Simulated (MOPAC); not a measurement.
# Excited-state calculation of C₄H₉P

- system: C₄H₉P
- method: PM6-ORG, closed shell, dispersion built in, COSMO solvent methanol (MOPAC 23.2.5)

The geometry comes from this level: GFN2-xTB.

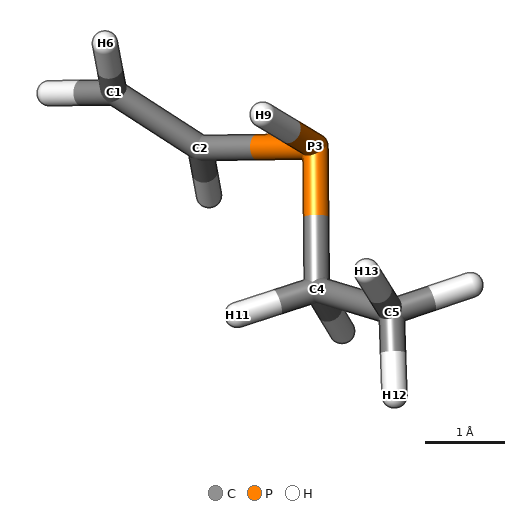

*The input geometry (stick view, seen at a tilt; atoms are numbered from 1 in the order of the input).*

### Input (input.mop)
```
PM6-ORG MECI ITRY=53 C.I.=(30,2) EPS=32.6 1SCF AUX(PRECISION=6) THREADS=1
job C4H9P
C=CPCC
C     -1.287980 1     2.093220 1     1.281890 1
C     -1.401880 1     1.025140 1     0.509240 1
P     -0.293710 1     0.605210 1    -0.866900 1
C      0.258970 1    -1.062750 1    -0.229530 1
C      1.456430 1    -1.579530 1    -1.014710 1
H     -0.470280 1     2.787760 1     1.172020 1
H     -2.007020 1     2.321080 1     2.052860 1
H     -2.246190 1     0.352900 1     0.618560 1
H      0.811660 1     1.316500 1    -0.380130 1
H     -0.586700 1    -1.748260 1    -0.342070 1
H      0.495590 1    -0.987690 1     0.835300 1
H      1.743350 1    -2.569900 1    -0.665510 1
H      2.308530 1    -0.912340 1    -0.896010 1
H      1.219230 1    -1.641340 1    -2.075030 1
```

Launched with:
```bash
mopac input.mop
```

### What the program printed
```
MOPAC v23.2.5
PM6-ORG CALCULATION RESULTS

 *  PM6-ORG    - The PM6-ORG Hamiltonian to be used
 *  C.I.=(N,M) - 2 DOUBLY FILLED LEVELS USED IN A C.I. INVOLVING 30 M.O.'S
 *  EPS=32.6   - USE COSMO IMPLICIT SOLVATION MODEL
 *  1SCF       - DO 1 SCF AND THEN STOP
 *  THREADS=1  - MULTI-THREADING NOT USED
 *  ITRY=      - DO A MAXIMUM OF    53 ITERATIONS FOR SCF
 *  AUX        - OUTPUT AUXILIARY INFORMATION
 *  MECI       - M.E.C.I. WORKING TO BE PRINTED
 *
 *      Maximum size of open space = 29 M.O.s
 *      Size requested: 30
 *

          Maximum size of open space = 29 M.O.s
 *
 *  Errors detected in keywords.  Job stopped here to avoid wasting time.
 *

 *                                                                            *
 *     Error and normal termination messages reported in this calculation     *
 *                                                                            *
 * Maximum size of open space = 29 M.O.s                                      *
 * JOB ENDED NORMALLY                                                         *
 *                                                                            *

 TOTAL JOB TIME:             0.00 SECONDS

 == MOPAC DONE ==
```

### Outcome

| quantity | value |
| --- | --- |
| outcome | refused by the program |
| hardware | 1 thread of Arm Neoverse N1, 54 GiB of memory available, shared host |

### What went wrong

Some settings of this run were drawn to be unusual or wrong. The program refused the input: “Maximum size of open space = 29 M.O.s”
